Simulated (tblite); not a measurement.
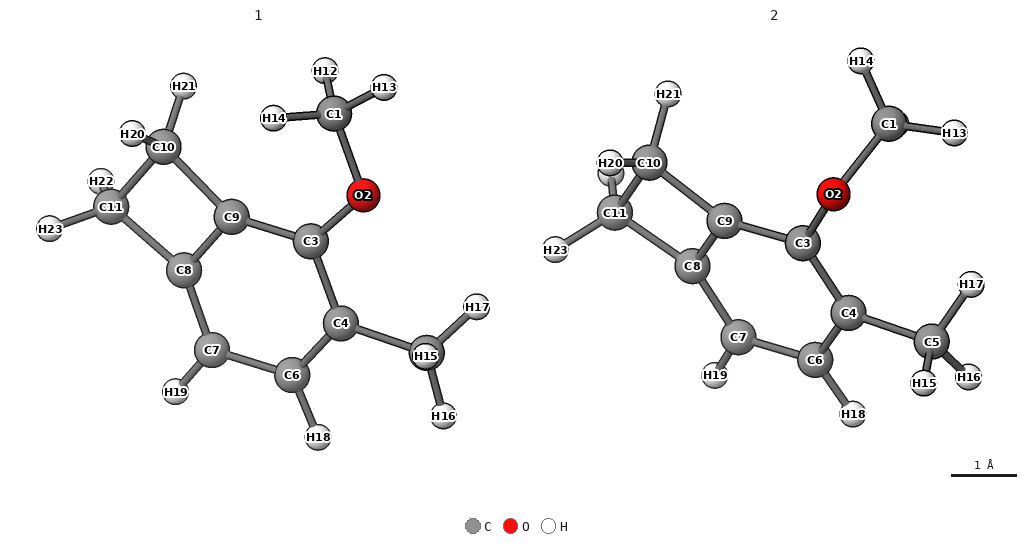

Two geometries of C$_{10}$H$_{12}$O, drawn at one scale. One is the start of a relaxation, the other its converged end. Style: ball-and-stick. Shown at a tilt.

These are results of GFN2-xTB geometry optimisation, gas phase in tblite, not measurements. 

Which geometry has the lower energy?

Answer. Structure 1 is the relaxed one. The energy falls by 71.7 kJ/mol in 164 geometry steps. The largest move after the best rigid fit is that of H14, 1.53 Å. Largest moves by element: H 1.53 Å, O 0.87 Å, C 0.68 Å. Some distances before and after: C10–C11 1.485 → 1.553 Å, C8–C9 1.353 → 1.396 Å, C5–H17 1.130 → 1.089 Å, C8–C11 1.468 → 1.506 Å. Bond angles that change, for instance: O2–C3–C9 119.8° → 127.4°, O2–C1–H13 111.0° → 106.1°, O2–C3–C4 121.2° → 116.5°. Among other motions, torsion angles change about O2–C3 by about 90°, C1–O2 by about 60°, C4–C5 by about 25°.

Run time: the GFN2-xTB geometry optimisation behind this (23 atoms in its input) took 1.5 s on one thread of Arm Neoverse V1, with a peak memory of 0.18 GiB. The host was shared, so the time is rough.
